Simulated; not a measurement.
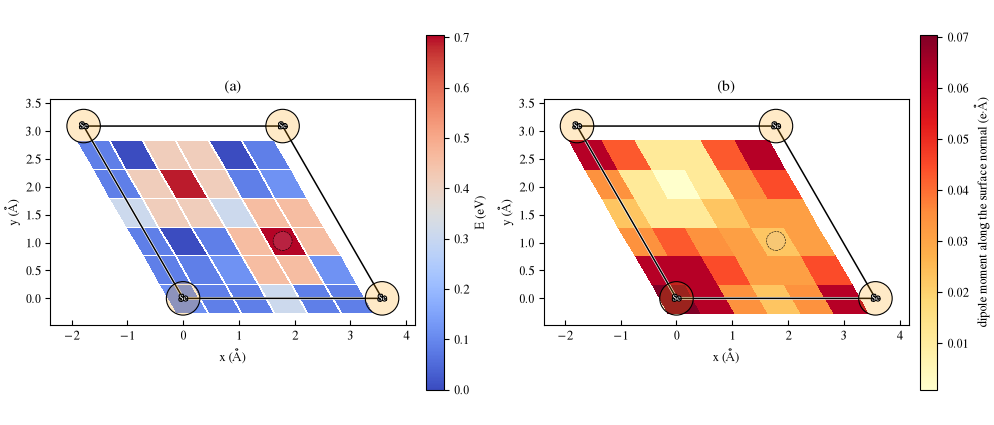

H on a two-dimensional sheet of PtSe₂ of the 1H type (3 atoms of substrate and one adsorbate in a 1 × 1 cell). 
- H is moved over the surface cell; relaxed at each place: the height of the adsorbate's atoms; substrate rigid; the origin of the map has the adsorbate above Se2.
- Places are given modulo a cell vector. The map is drawn in real space over the plane of the surface.
- The scan uses a 6 × 6 grid; 10 points were computed and 26 follow by symmetry.
- All energies are given in eV relative to the lowest grid point.
- At some places the adsorbate sinks to or below the level of the top layer. With one adsorbate in each 1 × 1 cell, its nearest image is 3.6 Å away, so neighbouring adsorbates interact.
- The calculation used DFT PBE+D3(BJ), scalar-relativistic, plane waves, PAW. Settings: cutoff 420 eV, k-mesh 9×9×1, gaussian smearing 0.1 eV, spin-polarised.

Panel (a) is the energy; panel (b) is the computed dipole moment along the surface normal, in e·Å.

The picture shows one coloured cell a grid point, labelled circles for the atoms of the top layer and small ones for the second layer, the outline of one cell of the plane.

Q: How does the dipole moment along the surface normal vary over the map, and what is it at the lowest grid point?

A: It runs from 0.00 e·Å at a place at or below the level of the top layer, (2/6, 4/6) of the cell vectors to 0.07 e·Å at the top site over a surface Se atom, (0/6, 0/6) of the cell vectors. At the lowest grid point, (1/6, 2/6) of the cell vectors [nearest 1 Se at 1.57 Å], it is 0.04 e·Å.

```tsv
second ↓, first →	0/6	1/6	2/6	3/6	4/6	5/6
5/6	0.06	0.04	0.01	0.01	0.04	0.06
4/6	0.03	0.01	0.00	0.01	0.03	0.04
3/6	0.02	0.01	0.01	0.02	0.03	0.03
2/6	0.03	0.04	0.03	0.03	0.02	0.03
1/6	0.06	0.06	0.04	0.03	0.03	0.04
0/6	0.07	0.06	0.03	0.02	0.03	0.06
```

PAW datasets: the set soft_1.

Timing: the run behind this (4 atoms in its input) needed 15 min of wall time on 2 threads of Arm Neoverse V2. The command was `dft run input.yaml --threads 2 --pin off --max-ram 6144MiB --backend cpu --events-out ev --progress --plain --runs-dir out`. The host was shared, and the program was a development build.
